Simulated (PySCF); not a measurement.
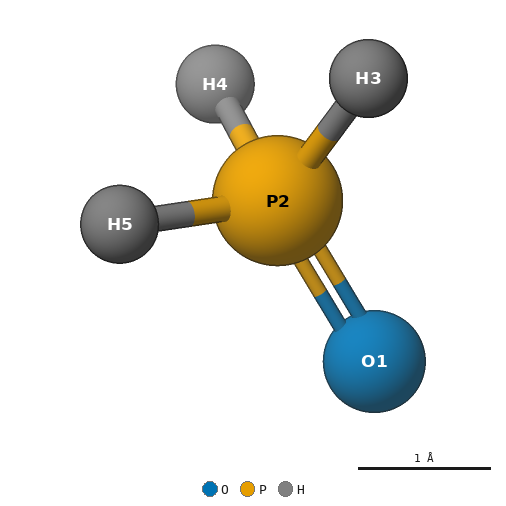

Atoms carry their numbers in the input. The computed structure is the end point of a PBE0-D3(BJ)/def2-SVP optimisation. No frequency run is at hand to confirm it as a minimum.

Which atoms are bonded, and how long are the bonds?

```
 bond  length (Å)   order
O1–P2       1.489  double
P2–H3       1.428  single
P2–H4       1.428  single
P2–H5       1.428  single
```

Timing: the PBE0-D3(BJ)/def2-SVP geometry optimisation behind this (5 atoms in its input) took 4.7 s of wall time on one thread (processor not recorded).
